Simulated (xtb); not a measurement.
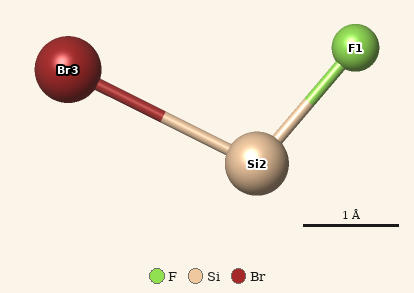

Figure 1. The input geometry (ball-and-stick view, seen on its broad side; atoms are numbered from 1 in the order of the input). Bond lengths as drawn: Br–Si 2.22 Å and F–Si 1.60 Å.

## Run report: SiBrF, geometry relaxation (part 1 of 2)

SiBrF, computed with GFN0-xTB (xtb 6.7.1 later snapshot).

### Log
```
* xtb version 6.7.1
   ID    Z sym.   atoms
    1    9 F      1
    2   14 Si     2
    3   35 Br     3

           -------------------------------------------------
          |                Calculation Setup                |
           -------------------------------------------------

          program call               : xtb struc.xyz --gfn0 -o -I input.inp
          coordinate file            : struc.xyz
          omp threads                :                     1

########################################################################
[WARNING] Please study the warnings concerning your input carefully
-1- prog_main_parseArguments: The use of '--gfn0' is discouraged, please use '--gfn 0' next time
########################################################################

           -------------------------------------------------
          |                 G F N 0 - x T B                 |
           -------------------------------------------------

      * Hamiltonian:
        H0-scaling (s, p, d)           2.000000    2.486800    2.270000
        zeta-weighting                 1.000000
      * Dispersion:
        s8                             2.850000
        a1                             0.800000
        a2                             4.600000
        s9                             0.000000
      * Repulsion:
        kExp                           1.500000
        rExp                           1.000000
      * Coulomb:
        alpha                          0.000000
        third order                    atomic
        anisotropic                    false
      * Polar bond correction:
        rad-shift                      0.053700
        strength                      -0.012900
        en-exp                         3.484700
        en-scale                       0.509700

          ...................................................
          :                      SETUP                      :
          :.................................................:
          :  # basis functions                  24          :
          :  # atomic orbitals                  22          :
          :  # shells                            8          :
          :  # electrons                        18          :
          :  electronic temp.          300.0000000     K    :
          :  accuracy                    1.0000000          :
          :  -> integral cutoff          0.2500000E+02      :
          :  -> integral neglect         0.1000000E-07      :
          ...................................................
  Checking positiv definite overlap ...  done.

         #    Occupation            Energy/Eh            Energy/eV
      -------------------------------------------------------------
         1        2.0000           -0.8205319             -22.3278
       ...           ...                  ...                  ...
         3        2.0000           -0.4955697             -13.4851
         4        2.0000           -0.4507618             -12.2659
         5        2.0000           -0.4459596             -12.1352
         6        2.0000           -0.4458128             -12.1312
         7        2.0000           -0.4294116             -11.6849
         8        2.0000           -0.4262758             -11.5996
         9        2.0000           -0.3616029              -9.8397 (HOMO)
        10                         -0.3025542              -8.2329 (LUMO)
        11                         -0.2415175              -6.5720
        12                         -0.1969272              -5.3587
        13                         -0.0856145              -2.3297
        14                         -0.0738647              -2.0100
       ...                                ...                  ...
        22                          0.6133370              16.6897
      -------------------------------------------------------------
                  HL-Gap            0.0590488 Eh            1.6068 eV
             Fermi-level            0.0000000 Eh            0.0000 eV

 EHT (total)                   0 d,  0 h,  0 min,  0.001 sec
 EHT setup                      ...        0 min,  0.000 sec (  2.876%)
 Coordination number            ...        0 min,  0.000 sec (  1.255%)
 EEQ model density              ...        0 min,  0.000 sec (  1.253%)
 D4 Dispersion                  ...        0 min,  0.000 sec (  8.163%)
 Integral evaluation            ...        0 min,  0.000 sec ( 21.225%)
 Cholesky factorization         ...        0 min,  0.000 sec (  2.582%)
 Zeroth order Hamiltonian       ...        0 min,  0.000 sec ( 20.346%)
 Gradient calculation           ...        0 min,  0.000 sec ( 31.104%)

         :::::::::::::::::::::::::::::::::::::::::::::::::::::
         ::                     SUMMARY                     ::
         :::::::::::::::::::::::::::::::::::::::::::::::::::::
         :: total energy              -9.281153403867 Eh    ::
         :: gradient norm              0.019395420374 Eh/a0 ::
         :: HOMO-LUMO gap              1.606798341107 eV    ::
         ::.................................................::
         :: H0 energy                 -9.211830233331 Eh    ::
         :: repulsion energy           0.033088205103 Eh    ::
         :: electrostat energy        -0.101865015527 Eh    ::
         :: -> Gsolv                   0.000000000000 Eh    ::
         ::    -> Gsasa                0.000000000000 Eh    ::
         ::    -> Gshift               0.000000000000 Eh    ::
         :: dispersion energy         -0.000546360112 Eh    ::
         :: short-range corr.          0.000000000000 Eh    ::
         :: add. restraining           0.000000000000 Eh    ::
         :: total charge               0.000000000000 e     ::
         :::::::::::::::::::::::::::::::::::::::::::::::::::::

      -----------------------------------------------------------
     |                   =====================                   |
     |                        A N C O P T                        |
     |                   =====================                   |
     |               Approximate Normal Coordinate               |
     |                Rational Function Optimizer                |
      -----------------------------------------------------------

          ...................................................
          :                      SETUP                      :
          :.................................................:
          :   optimization level            normal          :
          :   max. optcycles                   200          :
          :   ANC micro-cycles                  20          :
          :   degrees of freedom                 3          :
          :.................................................:
          :   RF solver                   davidson          :
          :   write xtbopt.log                true          :
          :   linear?                        false          :
          :   energy convergence         0.5000000E-05 Eh   :
          :   grad. convergence          0.1000000E-02 Eh/α :
          :   maximum RF displ.          1.0000000          :
          :   Hlow (freq-cutoff)         0.1000000E-01      :
          :   Hmax (freq-cutoff)         5.0000000          :
          :   S6 in model hess.         20.0000000          :
          ...................................................

generating ANC from exact Hessian ...
Using Lindh-Hessian (1995)
 Shifting diagonal of input Hessian by    0.0000000000000000
 Lowest  eigenvalues of input Hessian
    0.000000    0.000000    0.000000    0.000000    0.000000    0.000000
    0.012102    0.148592    1.557455
 Highest eigenvalues
    0.000000    0.000000    0.000000    0.012102    0.148592    1.557455

........................................................................
.............................. CYCLE    1 ..............................
........................................................................
     Diagonalization            ...        0 min,  0.000 sec
 * total energy  :    -9.2811534 Eh     change        0.0000000E+00 Eh
   gradient norm :     0.0193954 Eh/α   predicted     0.0000000E+00 (   0.00%)
   displ. norm   :     0.4018798 α      lambda       -0.3498179E-02
   maximum displ.:     0.3938984 α      in ANC's #1, #2, #3, ...

........................................................................
.............................. CYCLE    2 ..............................
........................................................................
     Diagonalization            ...        0 min,  0.000 sec
 * total energy  :    -9.2823715 Eh     change       -0.1218091E-02 Eh
   gradient norm :     0.0071647 Eh/α   predicted    -0.2031579E-02 (  66.78%)
   displ. norm   :     0.1638952 α      lambda       -0.9694909E-03
   maximum displ.:     0.1588517 α      in ANC's #1, #2, #3, ...

........................................................................
.............................. CYCLE    3 ..............................
........................................................................
     Diagonalization            ...        0 min,  0.000 sec
 * total energy  :    -9.2827450 Eh     change       -0.3735544E-03 Eh
   gradient norm :     0.0023916 Eh/α   predicted    -0.4977678E-03 (  33.25%)
   displ. norm   :     0.0277769 α      lambda       -0.3008168E-04
   maximum displ.:     0.0277449 α      in ANC's #1, #3, #2, ...

........................................................................
.............................. CYCLE    4 ..............................
........................................................................
     Diagonalization            ...        0 min,  0.000 sec
 * total energy  :    -9.2827626 Eh     change       -0.1759025E-04 Eh
   gradient norm :     0.0011304 Eh/α   predicted    -0.1505324E-04 ( -14.42%)
   displ. norm   :     0.0070495 α      lambda       -0.1571120E-05
   maximum displ.:     0.0069286 α      in ANC's #1, #3, #2, ...

........................................................................
.............................. CYCLE    5 ..............................
........................................................................
     Diagonalization            ...        0 min,  0.000 sec
 * total energy  :    -9.2827637 Eh     change       -0.1101932E-05 Eh
   gradient norm :     0.0004983 Eh/α   predicted    -0.7878694E-06 ( -28.50%)
   displ. norm   :     0.0029373 α      lambda       -0.4987918E-06
   maximum displ.:     0.0026817 α      in ANC's #1, #2, #3, ...

   *** GEOMETRY OPTIMIZATION CONVERGED AFTER 5 ITERATIONS ***
```

The xtb run behind this (3 atoms in its input) needed 0.02 s on one thread of Arm Neoverse V2. Command: `xtb struc.xyz --gfn0 -o -I input.inp > run.log 2> xtb.err`. The host was shared with other jobs, which can slow a run.
